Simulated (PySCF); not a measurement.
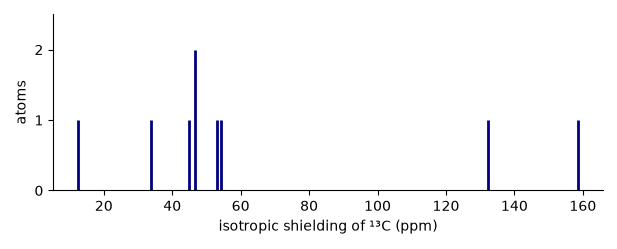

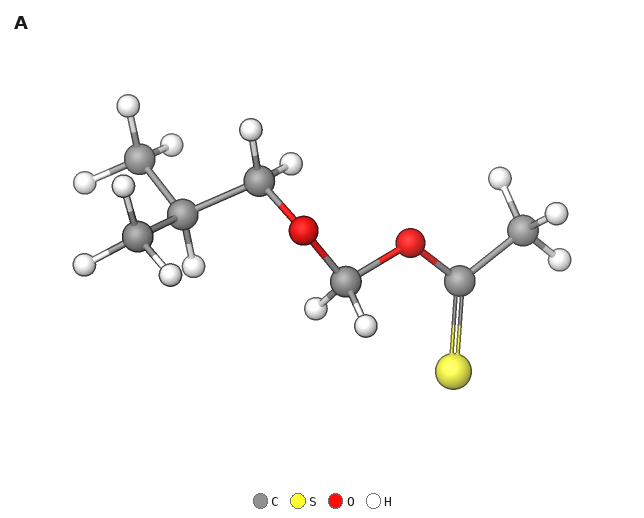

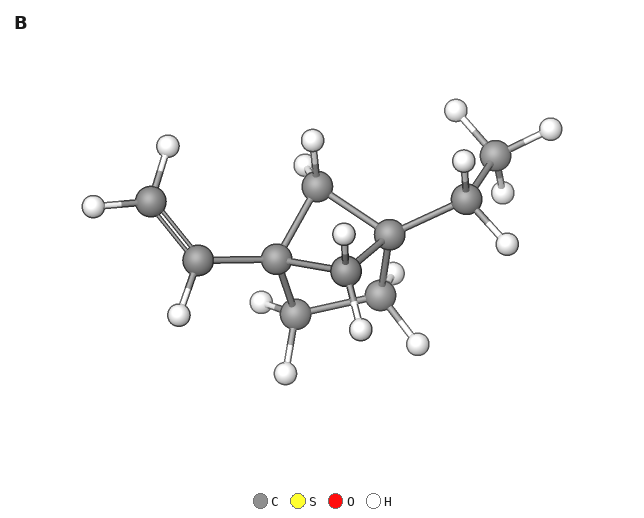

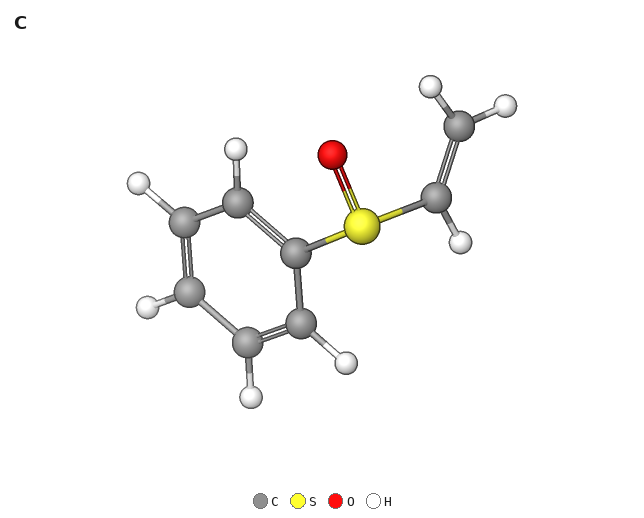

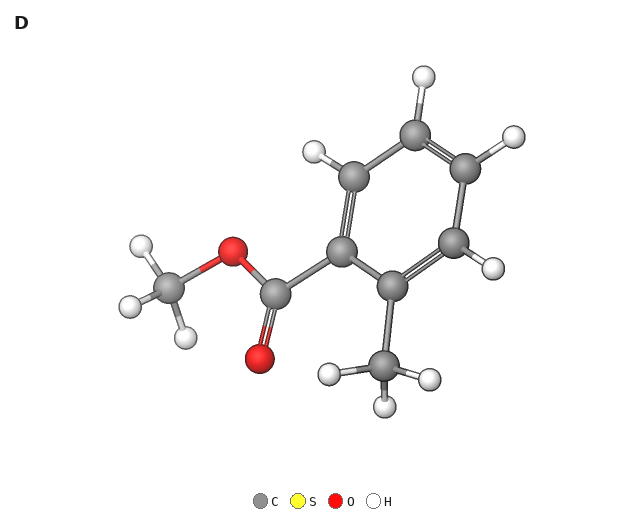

The sticks are computed shieldings of one of the molecules, for one fixed geometry (PBE0-D3(BJ)/def2-SVP) with near-equal lines merged to their mean. Low shielding means a high chemical shift. Method: GIAO PBE0/pcSseg-1 NMR shielding, non-relativistic, IEF-PCM chloroform (PySCF 2.14.0).

**Which molecule gives this pattern?**

D, `COC(=O)c1ccccc1C`. Its 9 C atoms give lines at 12.5, 33.8, 44.8, 46.8 (2 atoms), 53.2, 54.3, 132.3, 158.5 ppm.

Cost: 4 timed runs behind this (PBE0/pcSseg-1 NMR shielding; inputs of 18 to 26 atoms) took 34 to 57 s of wall time each, on one thread (processor not recorded).
